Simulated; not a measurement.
**BiRu2: a trial structure relaxed**

Aim: relax BiRu2 from this start, TbCd2 type (P6/mmm, No. 191), and see where it ends.

Computed with an electronic-structure code (DFT PBE, scalar-relativistic, plane waves, PAW, unless a step's input says otherwise).

### 1 The structure to begin with

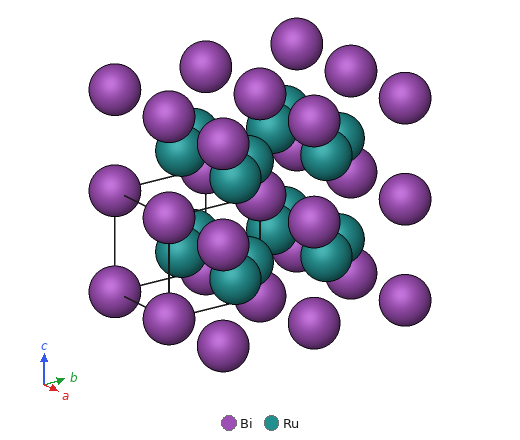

The starting structure, seen slightly off an axis (bismuth purple, ruthenium teal). 2×2×2 cells are drawn. Atoms on the faces are drawn again on the opposite ones.

Structure file:

```xyz
3
Lattice="4.4168 0.0000 0.0000 -2.2084 3.8250 0.0000 0.0000 0.0000 3.1066" Properties=species:S:1:pos:R:3 pbc="T T T"
Bi    0.0000    0.0000    0.0000
Ru    0.0000    2.5500    1.5533
Ru    2.2084    1.2750    1.5533
```

### 2 A first look at the start

The input, input.yaml:

```yaml
crystal:
  lattice:
    - [4.4167618261, 0.0, 0.0]
    - [-2.2083809131, 3.8250279439, 0.0]
    - [0.0, 0.0, 3.1065921499]
  atoms:
    - { symbol: Bi, position: [0.0, 0.0, 0.0] }
    - { symbol: Ru, position: [0.3333333333, 0.6666666667, 0.5] }
    - { symbol: Ru, position: [0.6666666667, 0.3333333333, 0.5] }
basis:
  ecutwfc: 420
kpoints:
  mp_grid: { grid: [6, 6, 6] }
hamiltonian:
  xc: pbe
scf:
  occupations: { method: gaussian, width: 0.1 }
  lower_state_search: "off"
output:
  forces: true
  stress: true
  eigenvalues: true
```

On the command line:

```sh
$ dft run input.yaml --threads 1 --pin off --max-ram 2560MiB --backend cpu --events-out ev --progress --plain --runs-dir out
```

What it wrote (excerpt; [...] marks lines left out):

```text
[...]
SCF converged after 6 iterations
Free energy (F): -24151.659067 eV
[...]
E sigma→0 (E₀):  -24151.648171 eV
Entropy (-TS):   -0.021791 eV (-7.264 meV/atom)
Fermi energy:    19.438287 eV
[...]
--- Forces (eV/Å), atoms counted from 1 ---
  atom   1  Bi    -0.00000000     0.00000000     0.00000000
  atom   2  Ru    -0.00000000     0.00000000     0.00000000
  atom   3  Ru     0.00000000    -0.00000000     0.00000000
[...]
--- Stress (GPa, compression-positive) ---
        5.169227      -0.000000       0.000000
       -0.000000       5.169227       0.000000
        0.000000       0.000000      10.278052
  P = ⅓ Tr σ = 6.8722 GPa (68.722 kbar)
--- Band table (eV; the first three rows and the last of 28) ---
[...]
```

Wall time 2.2 s (1 thread of Intel Xeon 6975P-C (Granite Rapids), shared host); peak memory 0.36 GiB.

The probe gives pressure 6.9 GPa, largest force 0.00 eV/Å, gap on this mesh none (metal). With stress or forces this large, a rough relaxation on a coarse mesh goes ahead of the careful one.

[end of part 1 of 3]
